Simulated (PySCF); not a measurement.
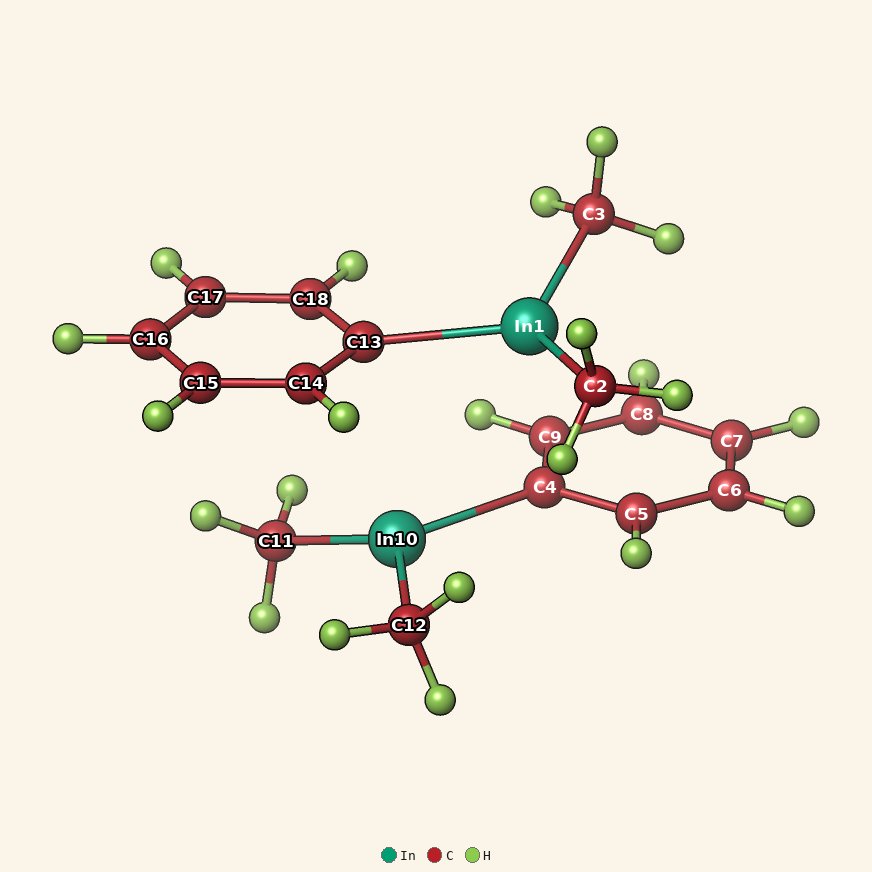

Atoms fade into the background with distance from the viewer. The geometry was computed by an optimisation with PBE0-D3(BJ)/def2-SVP. No frequency run is at hand to confirm it as a minimum.

Q: What is the conformation of the ring C13–C14–C15–C16–C17–C18?

A: It is planar. The Cremer–Pople amplitude Q is 0.01 Å.

Q: Give the torsion angles round the ring, beginning with the bond from its second to its third atom.

A: −1°, 0°, 0°, −1°, 0°, 0°.

Run time: the PBE0-D3(BJ)/def2-SVP geometry optimisation behind this (40 atoms in its input) took 45 min of wall time on 2 threads of AMD EPYC 7R43, with a peak memory of 4.2 GiB. The host was shared, so the time is rough.
